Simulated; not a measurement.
# Electrostatic potential of Sr/Re(0001)

A slab of Sr/Re(0001) between vacuum on both sides (r²SCAN, 6 × 6 k-points in the plane). The curve is the electrostatic potential energy of an electron, averaged over planes parallel to the surface; zero is the Fermi level.

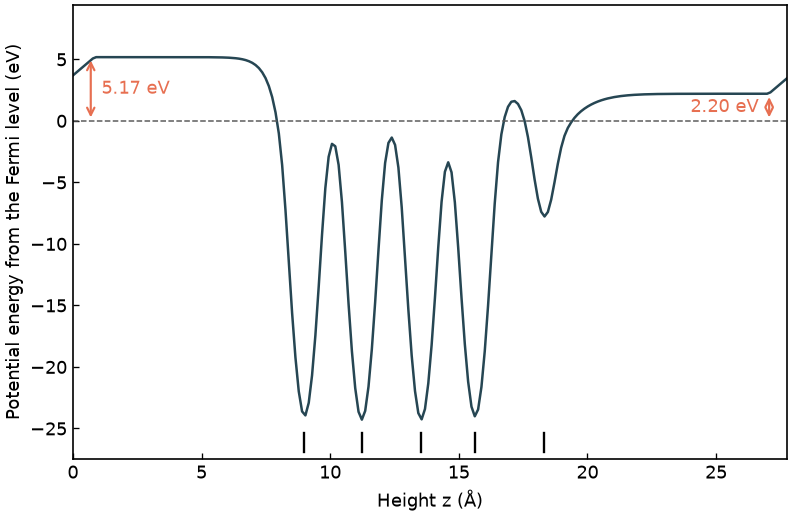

Away from the slab the potential is flat, and its height above the Fermi level is the work function: 2.20 eV on the upper face and 5.17 eV on the lower one. The difference of 2.97 eV is the step that the slab's dipole makes between its two sides. The kink at the cell's edge is the counter-step of the dipole correction. The ticks at the foot mark the five atomic layers, the adsorbate among them, 9.3 Å from the first to the last. There is one Sr atom to 26.4 Å² of surface. Sr sits on the upper face alone, in hcp hollows; whether it would rather sit elsewhere isn't told here. The lower face is bare. Near the atoms the curve depends on how their cores are smoothed; only its flat parts count here. With so few layers the work function can still change by about a tenth of an eV as the slab grows.

Unless a measurement is named, the values are calculated.

Run time: 3.2 min on 8 threads of Arm Neoverse V2, shared host (relaxation of atoms and DOS, r2SCAN, SrRe16, 17 atoms, k-mesh 6×6×1, cutoff 500 eV).
